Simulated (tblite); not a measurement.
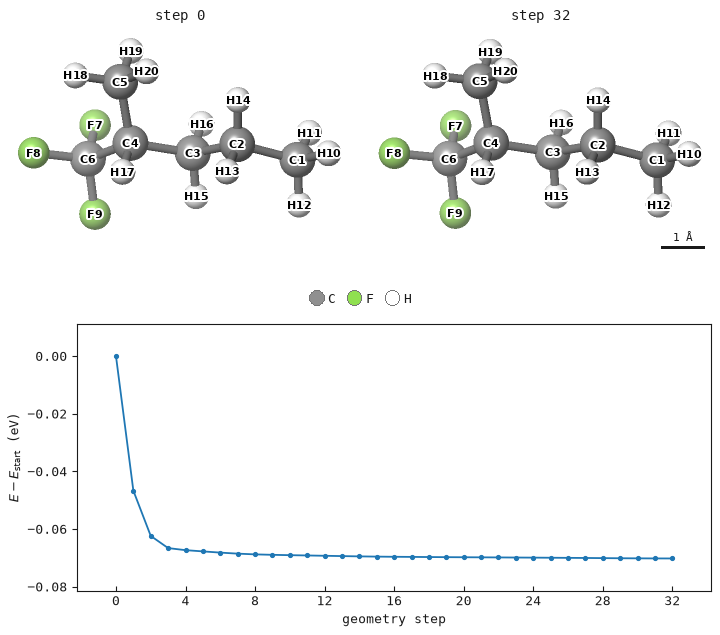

First and last geometry of a relaxation of C$_{6}$H$_{11}$F$_{3}$, with the history of the run. The picture is a ball-and-stick view, seen from a free direction.

These are results of GFN2-xTB geometry optimisation, gas phase (tblite 0.8.0), not measurements. 

What do the curves and the structures tell?

Answer. It converged. Over 32 geometry steps the energy falls by 0.070 eV. The atom that moves furthest after the best rigid fit is C6 (0.042 Å). By element the largest moves are C 0.042 Å, H 0.038 Å, F 0.031 Å. Among the contacts that change: C2–H13 1.115 → 1.092 Å, C3–C4 1.548 → 1.534 Å, C4–H17 1.109 → 1.096 Å, C6–F9 1.356 → 1.344 Å.

The GFN2-xTB geometry optimisation behind this (20 atoms in its input) took 0.34 s of wall time on one thread of Arm Neoverse N1, with a peak memory of 0.18 GiB. The host was shared with other jobs.
